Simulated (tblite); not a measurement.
**GaH2SF3: geometry relaxation**

GaH2SF3, computed with GFN2-xTB, R-SCC (tblite 0.8.0).

The geometry comes from this level: PBE0-D4/def2-TZVP.

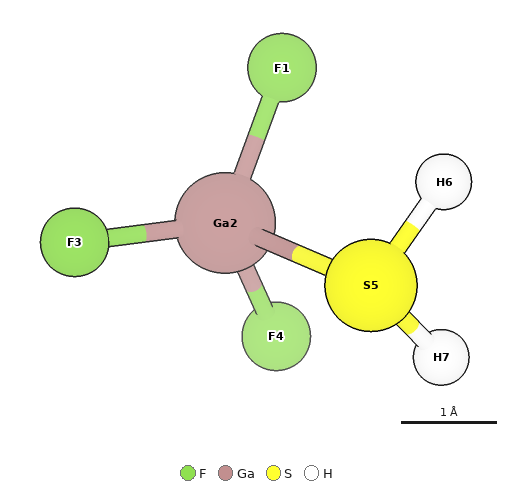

Figure 1. The structure as given in the input (ball-and-stick view, seen at a tilt; atoms are numbered from 1 in the order of the input). Sticks mark near contacts.

**Input file (calc.py)**
```python
import json
import numpy as np
from tblite.interface import Calculator
from tblite.interface import symbols_to_numbers
from scipy.optimize import minimize

symbols = list(map(str, np.loadtxt("geom.xyz", skiprows=2, usecols=0, dtype=str, ndmin=1)))
numbers = np.array(symbols_to_numbers(symbols))
positions = np.loadtxt("geom.xyz", skiprows=2, usecols=(1, 2, 3), ndmin=2) / 0.5291772

calculator = Calculator("GFN2-xTB", numbers, positions, charge=0, uhf=0)
calculator.set("verbosity", 0)
calculator.set("accuracy", 0.01)
last, frames, energies, grads = [None], [], [], []

def fun(x):
    calculator.update(x.reshape(-1, 3))
    last[0] = calculator.singlepoint(last[0])
    return float(last[0].get('energy')), last[0].get('gradient').ravel()

def show(x):
    e, g = fun(x)
    frames.append(x.reshape(-1, 3).tolist())
    energies.append(e)
    grads.append(g.reshape(-1, 3).tolist())
    print(f"{len(energies) - 1:4d} {e:16.9f} {np.abs(g).max():12.3e} {np.linalg.norm(g):12.3e}")

print("step      energy/Eh       max grad     grad norm")
show(positions.ravel())
opt = minimize(fun, positions.ravel(), jac=True, method="BFGS", callback=show, options={"gtol": 3e-05, "maxiter": 500})
print("converged:", opt.success, "-", opt.message)
fun(opt.x)
result = last[0]
final = opt.x.reshape(-1, 3)
print("final geometry (angstrom)")
for s, p in zip(symbols, final * 0.529177210903):
    print(f"{s:<2} {p[0]:12.6f} {p[1]:12.6f} {p[2]:12.6f}")
print(f"total energy: {result.get('energy'):.8f} Eh")
eps = np.atleast_2d(result.get("orbital-energies")) * 27.211386
occ = np.atleast_2d(result.get("orbital-occupations"))
filled = occ.sum(axis=0) if eps.shape[0] == 1 else occ[0]
homo = np.nonzero(filled > 0.5)[0].max()
print("  MO   occupation   energy/eV")
for i in range(max(0, homo - 4), min(eps.shape[1], homo + 5)):
    print(f"{i + 1:4d} {filled[i]:10.4f} {eps[0, i]:12.4f}")
mu = result.get("dipole") * 2.541746
print(f"dipole: {np.linalg.norm(mu):.4f} D, components " + " ".join(f"{c:.4f}" for c in mu))
q = result.get("charges")
print("Charges:", " ".join(f"{s}{i + 1}={c:+.4f}" for i, (s, c) in enumerate(zip(symbols, q))))
out = {k: np.asarray(result.get(k)).tolist() for k in ("energy", "gradient", "charges", "dipole", "orbital-energies", "orbital-occupations")}
out.update(symbols=symbols, positions=(positions * 0.529177210903).tolist(), final=final.tolist(), frames=frames, step_energies=energies, grads=grads, success=bool(opt.success))
json.dump(out, open("results.json", "w"))
```

**File geom.xyz**
```
7
start geometry
F     -0.744500    -0.993400     1.556100
Ga     0.379100    -0.909600     0.213400
F      2.079500    -1.075700     0.563800
F     -0.196700    -1.483900    -1.339200
S      0.121200     1.520700    -0.246900
H     -0.959500     1.598500     0.552300
H     -0.617700     1.275100    -1.345200
```

Hardware: 1 thread of Intel Xeon @ 2.70GHz, 189 GiB of memory available, shared host.

Command:
```bash
python calc.py
```

**Log**
```
step      energy/Eh       max grad     grad norm
   0    -19.840102172    3.638e-03    7.134e-03
   1    -19.840146038    2.621e-03    5.261e-03
   2    -19.840202517    2.346e-03    3.094e-03
   3    -19.840219094    2.030e-03    3.396e-03
   4    -19.840243647    1.816e-03    3.658e-03
   5    -19.840270580    1.732e-03    3.181e-03
   6    -19.840286649    1.473e-03    2.475e-03
   7    -19.840296528    1.360e-03    2.298e-03
   8    -19.840307001    1.290e-03    2.502e-03
   9    -19.840320825    1.895e-03    2.839e-03
  10    -19.840337750    2.328e-03    3.035e-03
  11    -19.840354758    2.006e-03    2.944e-03
  12    -19.840369702    1.097e-03    2.636e-03
  13    -19.840381420    9.174e-04    2.308e-03
  14    -19.840390681    9.061e-04    2.138e-03
  15    -19.840399367    1.177e-03    2.100e-03
  16    -19.840407382    9.220e-04    1.994e-03
  17    -19.840413872    9.113e-04    1.698e-03
  18    -19.840418577    7.478e-04    1.416e-03
  19    -19.840422245    8.710e-04    1.433e-03
  20    -19.840426562    8.733e-04    1.720e-03
  21    -19.840433363    1.224e-03    2.102e-03
  22    -19.840443351    1.445e-03    2.214e-03
  23    -19.840451507    9.861e-04    1.625e-03
  24    -19.840455366    4.400e-04    9.791e-04
  25    -19.840456936    3.989e-04    8.858e-04
  26    -19.840458456    4.629e-04    1.015e-03
  27    -19.840461081    7.363e-04    1.232e-03
  28    -19.840465601    9.897e-04    1.468e-03
  29    -19.840472751    1.165e-03    1.610e-03
  30    -19.840479824    1.014e-03    1.347e-03
  31    -19.840482465    6.210e-04    8.494e-04
  32    -19.840483819    2.645e-04    5.418e-04
  33    -19.840484264    3.072e-04    5.414e-04
  34    -19.840484989    3.095e-04    5.668e-04
  35    -19.840486121    2.454e-04    5.845e-04
  36    -19.840487412    2.774e-04    5.365e-04
  37    -19.840488096    2.033e-04    4.523e-04
  38    -19.840488511    2.470e-04    4.276e-04
  39    -19.840488861    2.667e-04    4.507e-04
  40    -19.840489449    2.645e-04    4.992e-04
  41    -19.840490430    2.657e-04    5.522e-04
  42    -19.840491896    3.102e-04    5.525e-04
  43    -19.840492967    2.148e-04    3.887e-04
  44    -19.840493317    1.204e-04    1.847e-04
  45    -19.840493395    5.381e-05    7.203e-05
  46    -19.840493402    2.911e-05    4.253e-05
converged: True - Optimization terminated successfully.
final geometry (angstrom)
F     -0.734486    -0.925964     1.527044
Ga     0.433189    -0.873430     0.217092
F      2.096732    -1.192252     0.586947
F     -0.193139    -1.411311    -1.331884
S      0.083326     1.569386    -0.262316
H     -0.981172     1.543777     0.549156
H     -0.643049     1.221494    -1.331739
total energy: -19.84049340 Eh
  MO   occupation   energy/eV
  12     2.0000     -13.8381
  13     2.0000     -13.6128
  14     2.0000     -13.6099
  15     2.0000     -13.5644
  16     2.0000     -13.2413
  17     0.0000      -8.0950
  18     0.0000      -7.5288
  19     0.0000      -4.9491
  20     0.0000      -2.9513
dipole: 5.8919 D, components -2.1749 5.3202 -1.2959
Charges: F1=-0.2365 Ga2=+0.2101 F3=-0.1975 F4=-0.2362 S5=+0.0117 H6=+0.2242 H7=+0.2243
```

**Trajectory as extended XYZ (Å, eV, eV/Å), 14 of the 47 frames kept, from step=0 to step=46**
```
7
Properties=species:S:1:pos:R:3:forces:R:3 step=0 energy=-539.87668
F    -0.7445   -0.9934    1.5561   -0.0163  -0.0077  -0.0235
Ga    0.3791   -0.9096    0.2134    0.1432  -0.0495   0.0348
F     2.0795   -1.0757    0.5638   -0.0881  -0.0301  -0.0114
F    -0.1967   -1.4839   -1.3392   -0.0241  -0.0013   0.0176
S     0.1212    1.5207   -0.2469   -0.1871   0.1376  -0.0562
H    -0.9595    1.5985    0.5523    0.1065  -0.0430  -0.0912
H    -0.6177    1.2751   -1.3452    0.0659  -0.0058   0.1299
7
Properties=species:S:1:pos:R:3:forces:R:3 step=4 energy=-539.88053
F    -0.7455   -0.9940    1.5523    0.0014   0.0010  -0.0377
Ga    0.3884   -0.9135    0.2158   -0.0414   0.0214  -0.0115
F     2.0752   -1.0799    0.5637    0.0682  -0.0441   0.0206
F    -0.1990   -1.4834   -1.3360   -0.0123   0.0123   0.0329
S     0.1140    1.5360   -0.2508    0.0934   0.0687   0.0047
H    -0.9556    1.5939    0.5472   -0.0604  -0.0242   0.0264
H    -0.6161    1.2726   -1.3379   -0.0488  -0.0350  -0.0354
7
Properties=species:S:1:pos:R:3:forces:R:3 step=7 energy=-539.88197
F    -0.7463   -0.9943    1.5460   -0.0153   0.0086  -0.0150
Ga    0.3914   -0.9134    0.2163    0.0104   0.0699  -0.0100
F     2.0790   -1.0875    0.5657    0.0459  -0.0376   0.0152
F    -0.2020   -1.4818   -1.3307   -0.0192   0.0113   0.0046
S     0.1166    1.5526   -0.2531   -0.0464  -0.0377  -0.0017
H    -0.9581    1.5884    0.5458    0.0134  -0.0080  -0.0018
H    -0.6192    1.2676   -1.3357    0.0113  -0.0066   0.0087
7
Properties=species:S:1:pos:R:3:forces:R:3 step=11 energy=-539.88356
F    -0.7508   -0.9917    1.5351    0.0023   0.0275  -0.0209
Ga    0.3997   -0.8961    0.2148    0.1032  -0.0116   0.0208
F     2.0924   -1.1049    0.5713   -0.0798  -0.0042  -0.0144
F    -0.2101   -1.4765   -1.3236   -0.0033   0.0326   0.0109
S     0.1114    1.5605   -0.2554    0.0103  -0.0288   0.0066
H    -0.9598    1.5805    0.5457   -0.0204  -0.0038   0.0211
H    -0.6213    1.2599   -1.3336   -0.0122  -0.0117  -0.0242
7
Properties=species:S:1:pos:R:3:forces:R:3 step=14 energy=-539.88453
F    -0.7532   -0.9872    1.5253    0.0303   0.0363  -0.0333
Ga    0.4138   -0.8864    0.2157   -0.0466  -0.0374  -0.0023
F     2.0944   -1.1171    0.5738    0.0151  -0.0081   0.0041
F    -0.2156   -1.4694   -1.3174    0.0188   0.0465   0.0284
S     0.1076    1.5636   -0.2566    0.0109  -0.0177   0.0048
H    -0.9622    1.5746    0.5470   -0.0169  -0.0071   0.0143
H    -0.6235    1.2537   -1.3335   -0.0115  -0.0125  -0.0160
7
Properties=species:S:1:pos:R:3:forces:R:3 step=18 energy=-539.88529
F    -0.7515   -0.9777    1.5144   -0.0136   0.0231   0.0298
Ga    0.4195   -0.8839    0.2163    0.0135  -0.0139   0.0052
F     2.0978   -1.1275    0.5762    0.0104  -0.0072   0.0030
F    -0.2172   -1.4571   -1.3102   -0.0004   0.0115  -0.0384
S     0.1044    1.5612   -0.2568   -0.0239   0.0033  -0.0049
H    -0.9656    1.5692    0.5496    0.0103  -0.0113  -0.0148
H    -0.6261    1.2474   -1.3353    0.0037  -0.0055   0.0201
7
Properties=species:S:1:pos:R:3:forces:R:3 step=21 energy=-539.88570
F    -0.7522   -0.9690    1.5118   -0.0124   0.0163   0.0340
Ga    0.4239   -0.8851    0.2174    0.0207   0.0072   0.0024
F     2.1020   -1.1354    0.5783   -0.0044  -0.0069   0.0002
F    -0.2182   -1.4482   -1.3111    0.0020   0.0041  -0.0389
S     0.0996    1.5633   -0.2580    0.0629   0.0064   0.0098
H    -0.9663    1.5637    0.5486   -0.0387  -0.0095   0.0196
H    -0.6274    1.2424   -1.3328   -0.0301  -0.0176  -0.0271
7
Properties=species:S:1:pos:R:3:forces:R:3 step=25 energy=-539.88634
F    -0.7535   -0.9518    1.5141    0.0166   0.0009   0.0059
Ga    0.4299   -0.8874    0.2189   -0.0144   0.0189  -0.0060
F     2.1076   -1.1465    0.5812   -0.0205  -0.0115  -0.0020
F    -0.2175   -1.4329   -1.3189    0.0179   0.0003   0.0006
S     0.0975    1.5614   -0.2581   -0.0087   0.0042  -0.0023
H    -0.9707    1.5552    0.5493    0.0056  -0.0072  -0.0033
H    -0.6319    1.2337   -1.3322    0.0035  -0.0057   0.0071
7
Properties=species:S:1:pos:R:3:forces:R:3 step=28 energy=-539.88657
F    -0.7506   -0.9491    1.5171    0.0095   0.0008   0.0070
Ga    0.4274   -0.8840    0.2178    0.0050   0.0045   0.0013
F     2.1042   -1.1493    0.5810   -0.0219  -0.0100  -0.0025
F    -0.2135   -1.4310   -1.3213    0.0111  -0.0012  -0.0040
S     0.0981    1.5605   -0.2579   -0.0509   0.0069  -0.0105
H    -0.9716    1.5531    0.5498    0.0273  -0.0039  -0.0161
H    -0.6327    1.2315   -1.3323    0.0198   0.0029   0.0248
7
Properties=species:S:1:pos:R:3:forces:R:3 step=32 energy=-539.88707
F    -0.7430   -0.9313    1.5218    0.0025  -0.0021   0.0037
Ga    0.4292   -0.8742    0.2166    0.0029  -0.0052   0.0021
F     2.0974   -1.1704    0.5832    0.0039  -0.0100   0.0026
F    -0.2033   -1.4153   -1.3284    0.0032  -0.0033  -0.0026
S     0.0914    1.5659   -0.2601   -0.0093   0.0055  -0.0028
H    -0.9741    1.5391    0.5494   -0.0037   0.0097   0.0106
H    -0.6362    1.2179   -1.3282    0.0006   0.0054  -0.0136
7
Properties=species:S:1:pos:R:3:forces:R:3 step=35 energy=-539.88713
F    -0.7429   -0.9306    1.5214    0.0057  -0.0016   0.0019
Ga    0.4309   -0.8747    0.2171   -0.0061   0.0011  -0.0032
F     2.0987   -1.1734    0.5840    0.0040  -0.0089   0.0024
F    -0.2034   -1.4145   -1.3284    0.0065  -0.0010   0.0024
S     0.0891    1.5677   -0.2609    0.0123   0.0003   0.0024
H    -0.9746    1.5395    0.5505   -0.0126   0.0069   0.0065
H    -0.6363    1.2178   -1.3294   -0.0096   0.0033  -0.0125
7
Properties=species:S:1:pos:R:3:forces:R:3 step=39 energy=-539.88721
F    -0.7393   -0.9284    1.5250    0.0017  -0.0010   0.0001
Ga    0.4299   -0.8733    0.2166    0.0063  -0.0026   0.0016
F     2.0963   -1.1793    0.5846    0.0001  -0.0056   0.0011
F    -0.1986   -1.4134   -1.3309    0.0015  -0.0008   0.0006
S     0.0868    1.5683   -0.2614   -0.0035  -0.0034  -0.0003
H    -0.9763    1.5402    0.5524   -0.0008   0.0047  -0.0137
H    -0.6374    1.2176   -1.3319   -0.0052   0.0087   0.0105
7
Properties=species:S:1:pos:R:3:forces:R:3 step=42 energy=-539.88729
F    -0.7356   -0.9266    1.5275    0.0001  -0.0005  -0.0020
Ga    0.4306   -0.8727    0.2163    0.0092  -0.0043   0.0105
F     2.0952   -1.1869    0.5857   -0.0003  -0.0022   0.0002
F    -0.1940   -1.4120   -1.3321   -0.0036  -0.0027  -0.0060
S     0.0854    1.5682   -0.2617   -0.0159   0.0004  -0.0041
H    -0.9793    1.5420    0.5504    0.0066   0.0030  -0.0079
H    -0.6409    1.2197   -1.3317    0.0041   0.0063   0.0093
7
Properties=species:S:1:pos:R:3:forces:R:3 step=46 energy=-539.88733
F    -0.7345   -0.9260    1.5270    0.0006   0.0000  -0.0008
Ga    0.4332   -0.8734    0.2171   -0.0006   0.0004   0.0015
F     2.0967   -1.1923    0.5869    0.0000   0.0000   0.0000
F    -0.1931   -1.4113   -1.3319   -0.0002  -0.0002  -0.0007
S     0.0833    1.5694   -0.2623    0.0005  -0.0001   0.0000
H    -0.9812    1.5438    0.5492   -0.0002   0.0000   0.0001
H    -0.6431    1.2215   -1.3317   -0.0003  -0.0001  -0.0001
```

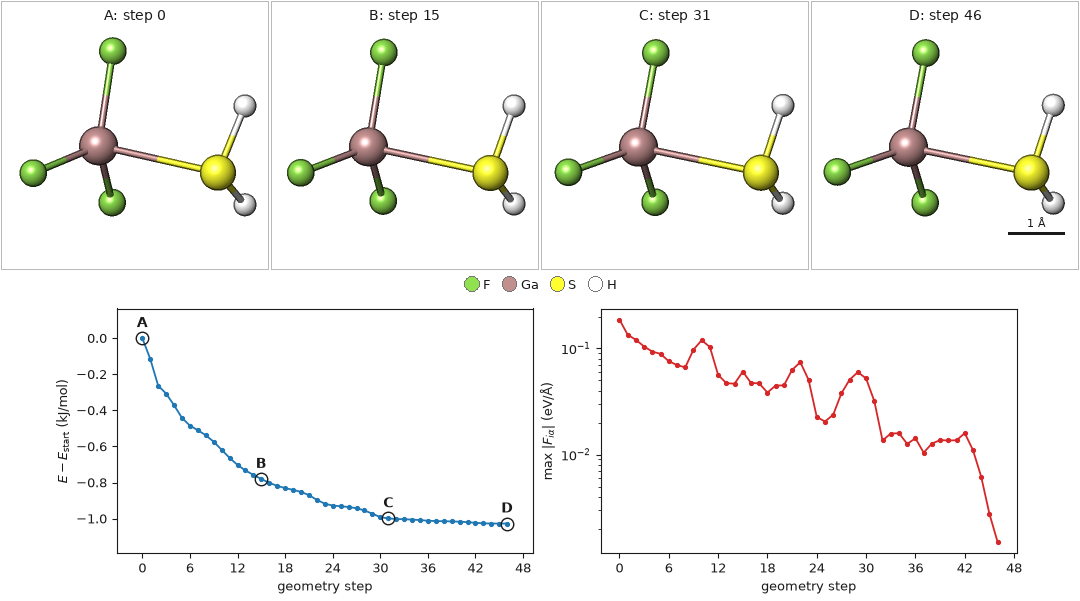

Figure 2. Frames of the relaxation (ball-and-stick view, seen at a tilt) above the curves, on which the letters mark them (steps are counted from 0).

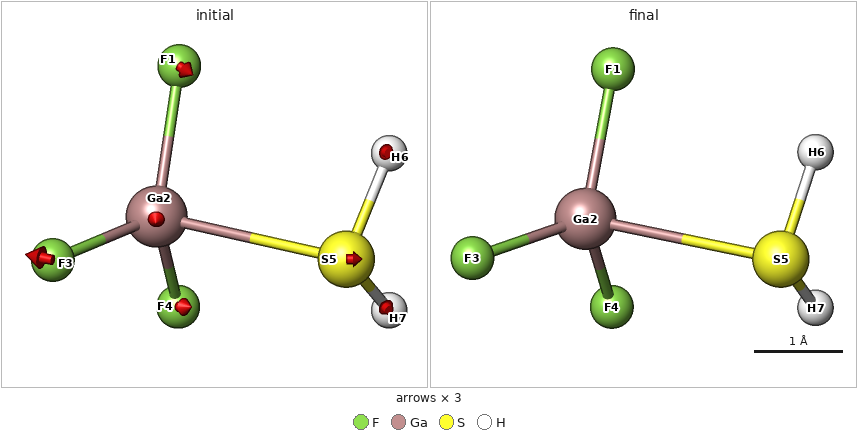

Figure 3. Before (left) and after (right) the relaxation, at one scale (ball-and-stick view, seen at a tilt). The red arrows give the displacements, magnified 3 times. The largest move after the best rigid fit is that of F3, 0.12 Å. By element the largest moves are F 0.12 Å, Ga 0.06 Å, S 0.06 Å, H 0.06 Å. Among the contacts that change: Ga2–S5 2.487 → 2.514 Å, Ga2–F3 1.744 → 1.734 Å, S5–H6 1.346 → 1.339 Å. Among the angles that change: F3–Ga2–S5 103.4° → 110.7°, Ga2–S5–H6 91.7° → 88.7°, F1–Ga2–F4 116.9° → 114.3°. Over 46 geometry steps the energy falls by 1.03 kJ/mol. The largest force component goes from 0.19 to 0.0015 eV/Å. (Atoms are counted from 1 in the order of the input.)

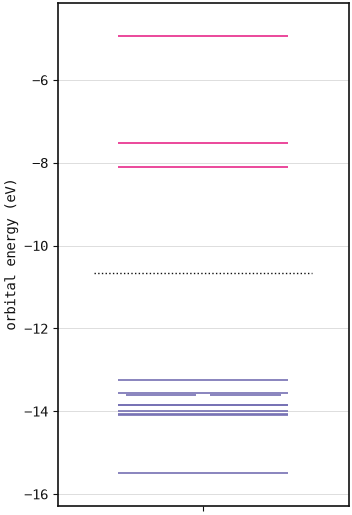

Figure 4. Orbital energies near the frontier; the dotted line parts filled from empty levels, and levels within 0.02 eV of each other stand side by side. Highest filled −13.24 eV, lowest empty −8.09 eV, 5.15 eV apart.

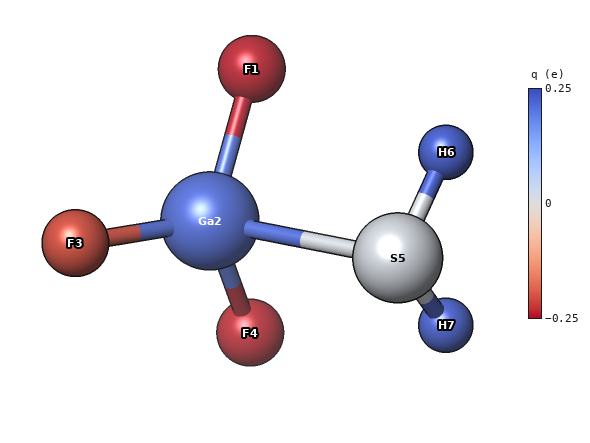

Figure 5. Mulliken charges, as the colour of each atom (ball-and-stick view, seen at a tilt; atoms are numbered from 1 in the order of the input). By element: F −0.24 to −0.20, Ga +0.21, S +0.01 and H +0.22 e.

**Key numbers**

```csv
quantity,value
outcome,converged
total energy,−19.840493 hartree
basis functions,32
largest force,0.002 eV/Å
HOMO,−13.24 eV
LUMO,−8.09 eV
dipole moment,5.89 D
wall time,1.1 s
peak memory,0.081 GiB
```
